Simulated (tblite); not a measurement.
**Run report: C8H21ClSSi2, geometry relaxation (part 2 of 2)**

Continued. System: C8H21ClSSi2, SMILES CC(C)(C)S[Si](C)(C)[Si](C)(C)Cl. Method: GFN2-xTB geometry optimisation, gas phase (tblite 0.8.0). 

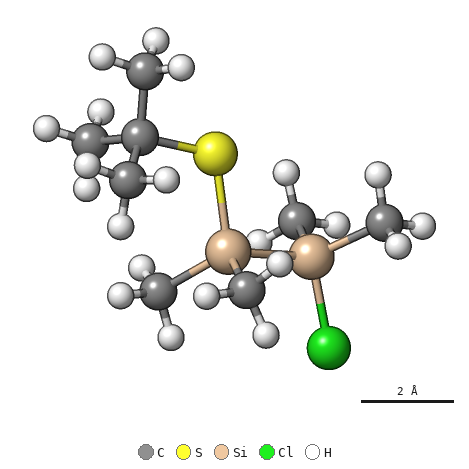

Fig. 1: The geometry at step 78 of the log (ball-and-stick view, seen at a tilt).

**Trajectory as extended XYZ, continued**
```
33
Properties=species:S:1:pos:R:3:forces:R:3 step=49 energy=-1065.20311
C    -2.5780   -1.2743   -0.4263    0.0010  -0.0040  -0.0030
C    -2.3547   -0.0628    0.4640   -0.0140  -0.0010  -0.0040
C    -2.7450    1.2266   -0.2439   -0.0010   0.0030   0.0010
C    -3.1385   -0.2130    1.7643    0.0080   0.0010   0.0020
S    -0.5661    0.0495    0.9802    0.0030  -0.0020  -0.0030
Si    0.7494   -0.2974   -0.7216    0.0010  -0.0010   0.0150
C     0.7990   -2.1582   -1.1690   -0.0020   0.0020  -0.0020
C     0.2306    0.6821   -2.2814    0.0010  -0.0040   0.0030
Si    2.8395    0.4233    0.0291   -0.0030  -0.0030  -0.0110
C     3.5083   -0.5794    1.5060   -0.0010   0.0010   0.0000
C     2.9176    2.2841    0.4408   -0.0010   0.0020   0.0010
Cl    4.1559    0.1175   -1.5257    0.0060   0.0030   0.0040
H    -3.6440   -1.4016   -0.6125    0.0010   0.0050   0.0090
H    -2.2020   -2.1736    0.0557    0.0000  -0.0060  -0.0030
H    -2.0761   -1.1509   -1.3824   -0.0050  -0.0050  -0.0060
H    -2.5271    2.0829    0.3900    0.0020   0.0050  -0.0020
H    -3.8117    1.2208   -0.4646    0.0010  -0.0060   0.0040
H    -2.2001    1.3381   -1.1766    0.0000   0.0100   0.0030
H    -4.2065   -0.2563    1.5559    0.0160   0.0030  -0.0010
H    -2.9425    0.6300    2.4221   -0.0010   0.0000   0.0020
H    -2.8438   -1.1237    2.2799    0.0000   0.0010   0.0020
H     1.0041   -2.7610   -0.2881   -0.0100  -0.0040  -0.0030
H    -0.1256   -2.5228   -1.6075    0.0000  -0.0040  -0.0060
H     1.5947   -2.3426   -1.8851    0.0080   0.0020   0.0060
H     0.0662    1.7320   -2.0548   -0.0070   0.0010  -0.0100
H    -0.6689    0.2942   -2.7522   -0.0030   0.0030  -0.0070
H     1.0279    0.6291   -3.0168    0.0020  -0.0020  -0.0010
H     2.8458   -0.4898    2.3611   -0.0070   0.0000   0.0000
H     3.5883   -1.6345    1.2600    0.0020  -0.0030   0.0040
H     4.4949   -0.2399    1.8108    0.0030   0.0040   0.0010
H     3.9146    2.5864    0.7509    0.0040   0.0000   0.0030
H     2.6463    2.8898   -0.4194    0.0010   0.0040  -0.0020
H     2.2307    2.5275    1.2451   -0.0060  -0.0020   0.0040
33
Properties=species:S:1:pos:R:3:forces:R:3 step=58 energy=-1065.20389
C    -2.5830   -1.2724   -0.4249    0.0030  -0.0070  -0.0030
C    -2.3522   -0.0619    0.4663   -0.0250  -0.0030  -0.0110
C    -2.7450    1.2279   -0.2409    0.0040   0.0040   0.0020
C    -3.1333   -0.2127    1.7689    0.0060   0.0030  -0.0050
S    -0.5622    0.0475    0.9769    0.0050   0.0010  -0.0060
Si    0.7520   -0.2985   -0.7274    0.0060   0.0000   0.0240
C     0.7995   -2.1604   -1.1724   -0.0010   0.0020  -0.0020
C     0.2299    0.6785   -2.2879    0.0000  -0.0040  -0.0020
Si    2.8452    0.4232    0.0228   -0.0110  -0.0080  -0.0210
C     3.5065   -0.5764    1.5055   -0.0050   0.0020   0.0010
C     2.9178    2.2828    0.4425   -0.0030  -0.0010   0.0020
Cl    4.1739    0.1224   -1.5234   -0.0110   0.0020   0.0100
H    -3.6510   -1.3998   -0.5994    0.0050   0.0060   0.0040
H    -2.2020   -2.1740    0.0487    0.0030   0.0000   0.0150
H    -2.0917   -1.1487   -1.3865   -0.0010   0.0100  -0.0030
H    -2.5294    2.0862    0.3910   -0.0020  -0.0050   0.0180
H    -3.8117    1.2190   -0.4625    0.0100  -0.0040   0.0050
H    -2.1995    1.3438   -1.1729   -0.0020  -0.0100  -0.0030
H    -4.2014   -0.2557    1.5605    0.0140  -0.0010   0.0040
H    -2.9389    0.6295    2.4284    0.0090   0.0020  -0.0110
H    -2.8388   -1.1236    2.2849    0.0020   0.0050  -0.0110
H     0.9813   -2.7676   -0.2895   -0.0040   0.0100   0.0040
H    -0.1175   -2.5197   -1.6311    0.0010   0.0050  -0.0130
H     1.6100   -2.3475   -1.8709    0.0020  -0.0050   0.0010
H     0.0603    1.7288   -2.0673    0.0050   0.0030   0.0070
H    -0.6679    0.2874   -2.7592   -0.0060  -0.0100  -0.0070
H     1.0286    0.6255   -3.0216    0.0030   0.0000  -0.0090
H     2.8351   -0.4849    2.3532   -0.0020  -0.0010   0.0110
H     3.5921   -1.6327    1.2665   -0.0020  -0.0010  -0.0090
H     4.4892   -0.2326    1.8178    0.0000   0.0060   0.0040
H     3.9120    2.5860    0.7607    0.0040  -0.0040   0.0050
H     2.6499    2.8952   -0.4139   -0.0020  -0.0040  -0.0070
H     2.2253    2.5173    1.2447   -0.0050   0.0060   0.0060
33
Properties=species:S:1:pos:R:3:forces:R:3 step=68 energy=-1065.20489
C    -2.5876   -1.2705   -0.4237    0.0040  -0.0100  -0.0030
C    -2.3487   -0.0614    0.4657   -0.0020  -0.0010  -0.0070
C    -2.7441    1.2297   -0.2357    0.0060   0.0090   0.0010
C    -3.1210   -0.2111    1.7724    0.0010   0.0020   0.0000
S    -0.5568    0.0473    0.9711    0.0120  -0.0020  -0.0240
Si    0.7547   -0.2999   -0.7350    0.0010  -0.0030   0.0060
C     0.7996   -2.1612   -1.1801   -0.0010   0.0000   0.0040
C     0.2303    0.6693   -2.2990   -0.0020   0.0040  -0.0030
Si    2.8445    0.4234    0.0184   -0.0060  -0.0090  -0.0200
C     3.4984   -0.5707    1.5067    0.0000  -0.0060   0.0060
C     2.9132    2.2799    0.4472   -0.0010   0.0080   0.0010
Cl    4.1874    0.1293   -1.5165   -0.0180   0.0000   0.0080
H    -3.6579   -1.3990   -0.5820    0.0020  -0.0010  -0.0050
H    -2.1989   -2.1709    0.0455    0.0080  -0.0100   0.0020
H    -2.1111   -1.1445   -1.3924    0.0090   0.0030   0.0000
H    -2.5300    2.0829    0.4032   -0.0030   0.0140   0.0040
H    -3.8109    1.2185   -0.4562    0.0070   0.0040   0.0000
H    -2.1988    1.3512   -1.1669   -0.0020  -0.0030  -0.0060
H    -4.1899   -0.2528    1.5703   -0.0020  -0.0010   0.0110
H    -2.9198    0.6325    2.4277    0.0020  -0.0050   0.0100
H    -2.8234   -1.1225    2.2851   -0.0020   0.0040   0.0050
H     0.9413   -2.7685   -0.2902   -0.0060  -0.0080  -0.0010
H    -0.1038   -2.5084   -1.6740    0.0030   0.0010  -0.0030
H     1.6336   -2.3583   -1.8477   -0.0030  -0.0010   0.0030
H     0.0559    1.7190   -2.0798   -0.0010   0.0090  -0.0030
H    -0.6652    0.2718   -2.7695   -0.0070  -0.0030  -0.0010
H     1.0288    0.6190   -3.0332    0.0040  -0.0020  -0.0010
H     2.8196   -0.4837    2.3489   -0.0060  -0.0040   0.0090
H     3.5942   -1.6260    1.2682    0.0010  -0.0100  -0.0020
H     4.4754   -0.2182    1.8269    0.0060  -0.0010   0.0060
H     3.9054    2.5779    0.7758    0.0060   0.0080   0.0040
H     2.6539    2.8967   -0.4085   -0.0030   0.0060  -0.0070
H     2.2147    2.5109    1.2450   -0.0080   0.0080   0.0040
33
Properties=species:S:1:pos:R:3:forces:R:3 step=78 energy=-1065.20580
C    -2.5848   -1.2696   -0.4232   -0.0010  -0.0070  -0.0020
C    -2.3448   -0.0598    0.4655    0.0170  -0.0010  -0.0010
C    -2.7411    1.2335   -0.2314   -0.0030   0.0020   0.0010
C    -3.1056   -0.2093    1.7793   -0.0020  -0.0010  -0.0030
S    -0.5497    0.0490    0.9589    0.0080   0.0040   0.0080
Si    0.7573   -0.3029   -0.7470   -0.0150   0.0030   0.0040
C     0.7973   -2.1657   -1.1877   -0.0010   0.0060  -0.0010
C     0.2294    0.6628   -2.3127    0.0000   0.0000  -0.0030
Si    2.8374    0.4260    0.0229    0.0110  -0.0080  -0.0210
C     3.4886   -0.5703    1.5120    0.0020  -0.0010   0.0060
C     2.9051    2.2832    0.4523   -0.0010   0.0040   0.0020
Cl    4.1808    0.1319   -1.5118   -0.0050   0.0020   0.0090
H    -3.6550   -1.4042   -0.5752   -0.0110   0.0070  -0.0030
H    -2.1890   -2.1690    0.0421    0.0090  -0.0030   0.0080
H    -2.1148   -1.1413   -1.3947    0.0090   0.0070   0.0020
H    -2.5272    2.0846    0.4106    0.0060   0.0080  -0.0010
H    -3.8078    1.2247   -0.4507   -0.0080  -0.0060  -0.0030
H    -2.1971    1.3585   -1.1632    0.0000  -0.0060   0.0010
H    -4.1767   -0.2479    1.5902   -0.0100   0.0020  -0.0060
H    -2.8951    0.6327    2.4339    0.0030  -0.0050   0.0050
H    -2.8061   -1.1219    2.2885    0.0050   0.0000   0.0020
H     0.8936   -2.7766   -0.2940   -0.0050   0.0010  -0.0020
H    -0.0898   -2.4984   -1.7197    0.0010  -0.0040  -0.0010
H     1.6550   -2.3739   -1.8210    0.0000  -0.0030  -0.0010
H     0.0518    1.7132   -2.0981    0.0000  -0.0020   0.0050
H    -0.6655    0.2601   -2.7802   -0.0020   0.0030  -0.0010
H     1.0272    0.6129   -3.0478    0.0030  -0.0050  -0.0020
H     2.8034   -0.4930    2.3502   -0.0100  -0.0040   0.0030
H     3.5963   -1.6238    1.2701   -0.0040  -0.0030  -0.0060
H     4.4598   -0.2106    1.8415    0.0090   0.0010   0.0030
H     3.8947    2.5793    0.7912    0.0050   0.0050   0.0010
H     2.6562    2.9009   -0.4060   -0.0020  -0.0010  -0.0060
H     2.1993    2.5168    1.2430   -0.0080   0.0020   0.0030
33
Properties=species:S:1:pos:R:3:forces:R:3 step=88 energy=-1065.20622
C    -2.5778   -1.2667   -0.4203   -0.0010  -0.0040  -0.0040
C    -2.3386   -0.0575    0.4693    0.0130  -0.0010  -0.0010
C    -2.7385    1.2340   -0.2292   -0.0030   0.0010  -0.0010
C    -3.0980   -0.2097    1.7835    0.0020   0.0020  -0.0020
S    -0.5437    0.0544    0.9588    0.0090   0.0030   0.0070
Si    0.7560   -0.3035   -0.7510   -0.0080   0.0040  -0.0090
C     0.7924   -2.1665   -1.1926    0.0010   0.0000   0.0030
C     0.2282    0.6591   -2.3192    0.0020   0.0030   0.0020
Si    2.8354    0.4268    0.0230    0.0100   0.0010  -0.0020
C     3.4824   -0.5707    1.5140   -0.0030  -0.0050  -0.0010
C     2.8994    2.2847    0.4534   -0.0040   0.0010  -0.0030
Cl    4.1820    0.1344   -1.5082    0.0010   0.0010   0.0030
H    -3.6480   -1.3999   -0.5732   -0.0070  -0.0030  -0.0020
H    -2.1812   -2.1667    0.0433    0.0020  -0.0010   0.0070
H    -2.1071   -1.1359   -1.3911    0.0080   0.0020  -0.0030
H    -2.5238    2.0885    0.4082    0.0020  -0.0010   0.0030
H    -3.8056    1.2216   -0.4460   -0.0090   0.0030  -0.0010
H    -2.1974    1.3556   -1.1631    0.0020  -0.0010   0.0000
H    -4.1695   -0.2451    1.5949   -0.0020  -0.0020   0.0040
H    -2.8840    0.6286    2.4416   -0.0030   0.0050   0.0000
H    -2.7982   -1.1241    2.2895   -0.0040  -0.0030  -0.0030
H     0.8637   -2.7774   -0.2968    0.0000  -0.0070   0.0010
H    -0.0832   -2.4956   -1.7457   -0.0020   0.0090   0.0020
H     1.6634   -2.3802   -1.8056    0.0020  -0.0020   0.0010
H     0.0530    1.7099   -2.1045    0.0040   0.0000  -0.0050
H    -0.6678    0.2589   -2.7876    0.0050   0.0010   0.0110
H     1.0264    0.6056   -3.0540   -0.0030   0.0030   0.0030
H     2.7906   -0.5004    2.3477   -0.0030   0.0010  -0.0010
H     3.5940   -1.6226    1.2668    0.0010  -0.0050   0.0000
H     4.4508   -0.2104    1.8523   -0.0060   0.0010  -0.0050
H     3.8858    2.5842    0.7991   -0.0040  -0.0050  -0.0020
H     2.6553    2.8999   -0.4082   -0.0020   0.0030  -0.0020
H     2.1868    2.5184    1.2383   -0.0030  -0.0010  -0.0020
33
Properties=species:S:1:pos:R:3:forces:R:3 step=98 energy=-1065.20652
C    -2.5691   -1.2654   -0.4174   -0.0010  -0.0030  -0.0020
C    -2.3328   -0.0558    0.4723   -0.0040  -0.0010  -0.0030
C    -2.7366    1.2337   -0.2280   -0.0020   0.0020  -0.0010
C    -3.0938   -0.2102    1.7855    0.0010   0.0010  -0.0010
S    -0.5383    0.0612    0.9607    0.0030  -0.0010   0.0020
Si    0.7567   -0.3023   -0.7514    0.0000   0.0030  -0.0040
C     0.7894   -2.1656   -1.1924   -0.0020   0.0010   0.0000
C     0.2299    0.6599   -2.3199   -0.0010   0.0000   0.0010
Si    2.8355    0.4261    0.0201    0.0030   0.0020   0.0040
C     3.4752   -0.5739    1.5122    0.0010   0.0010  -0.0010
C     2.8921    2.2843    0.4501    0.0010  -0.0010  -0.0010
Cl    4.1887    0.1370   -1.5047    0.0030  -0.0010  -0.0020
H    -3.6390   -1.3973   -0.5748   -0.0020  -0.0060   0.0000
H    -2.1750   -2.1652    0.0486    0.0010  -0.0010   0.0020
H    -2.0941   -1.1347   -1.3862    0.0030  -0.0030  -0.0010
H    -2.5201    2.0902    0.4061    0.0000  -0.0010   0.0030
H    -3.8046    1.2197   -0.4411   -0.0030   0.0030   0.0010
H    -2.1989    1.3525   -1.1642    0.0010   0.0030   0.0010
H    -4.1652   -0.2439    1.5957    0.0030  -0.0020   0.0010
H    -2.8802    0.6262    2.4463    0.0000   0.0010  -0.0020
H    -2.7963   -1.1269    2.2888   -0.0010   0.0020   0.0000
H     0.8452   -2.7801   -0.2978   -0.0010   0.0030   0.0020
H    -0.0817   -2.4862   -1.7574    0.0000  -0.0030  -0.0010
H     1.6666   -2.3837   -1.7949   -0.0020   0.0000   0.0000
H     0.0581    1.7120   -2.1089    0.0020  -0.0020   0.0030
H    -0.6684    0.2603   -2.7839    0.0000   0.0030  -0.0010
H     1.0259    0.6021   -3.0567   -0.0020   0.0000   0.0020
H     2.7790   -0.5065    2.3424    0.0000   0.0020  -0.0030
H     3.5909   -1.6253    1.2640    0.0000   0.0010  -0.0010
H     4.4409   -0.2111    1.8552   -0.0010  -0.0030   0.0040
H     3.8764    2.5843    0.8011   -0.0020   0.0040   0.0010
H     2.6520    2.8998   -0.4126    0.0000  -0.0030  -0.0010
H     2.1747    2.5168    1.2310    0.0000  -0.0040  -0.0020
33
Properties=species:S:1:pos:R:3:forces:R:3 step=108 energy=-1065.20666
C    -2.5655   -1.2671   -0.4164   -0.0010  -0.0010  -0.0010
C    -2.3315   -0.0558    0.4718   -0.0030   0.0000  -0.0010
C    -2.7363    1.2344   -0.2268    0.0000   0.0010  -0.0010
C    -3.0913   -0.2099    1.7857    0.0000   0.0000   0.0010
S    -0.5366    0.0634    0.9598    0.0030   0.0000   0.0000
Si    0.7581   -0.3013   -0.7527    0.0030   0.0010   0.0000
C     0.7868   -2.1648   -1.1926    0.0000   0.0000   0.0010
C     0.2305    0.6610   -2.3205    0.0000   0.0010   0.0000
Si    2.8387    0.4258    0.0176   -0.0030   0.0010   0.0010
C     3.4724   -0.5753    1.5113    0.0000   0.0010  -0.0010
C     2.8894    2.2838    0.4481    0.0000   0.0000   0.0000
Cl    4.1955    0.1381   -1.5040    0.0000  -0.0010  -0.0010
H    -3.6347   -1.4019   -0.5762   -0.0010   0.0010   0.0030
H    -2.1709   -2.1652    0.0530    0.0000  -0.0010   0.0000
H    -2.0881   -1.1385   -1.3842    0.0000   0.0000  -0.0010
H    -2.5180    2.0894    0.4088    0.0000   0.0000   0.0010
H    -3.8047    1.2224   -0.4381   -0.0010  -0.0030   0.0010
H    -2.1998    1.3550   -1.1635    0.0020   0.0000  -0.0010
H    -4.1629   -0.2441    1.5974    0.0010  -0.0010  -0.0020
H    -2.8773    0.6272    2.4455    0.0000   0.0010   0.0000
H    -2.7933   -1.1261    2.2894    0.0010   0.0010   0.0010
H     0.8330   -2.7786   -0.2970    0.0000   0.0000   0.0010
H    -0.0807   -2.4828   -1.7646    0.0000  -0.0010   0.0000
H     1.6681   -2.3866   -1.7878    0.0000  -0.0020   0.0000
H     0.0624    1.7135   -2.1092    0.0020   0.0010   0.0010
H    -0.6698    0.2642   -2.7827    0.0000   0.0030   0.0000
H     1.0252    0.6003   -3.0584   -0.0010   0.0020  -0.0010
H     2.7709   -0.5086    2.3371    0.0010  -0.0020   0.0000
H     3.5893   -1.6263    1.2620    0.0000   0.0000   0.0020
H     4.4360   -0.2133    1.8610   -0.0010  -0.0010   0.0010
H     3.8704    2.5885    0.8041    0.0000  -0.0010   0.0000
H     2.6508    2.8981   -0.4158    0.0000   0.0000   0.0000
H     2.1671    2.5128    1.2255   -0.0010   0.0010  -0.0010
```

**Summary**

| quantity | value |
| --- | --- |
| outcome | converged |
| total energy | −1065.2067 eV |
| hardware | 1 CPU thread, shared host |
| wall time | 4 s |
| peak memory | 0.21 GiB |

Hardware: one thread of Arm Neoverse N1. The machine was shared with other jobs.
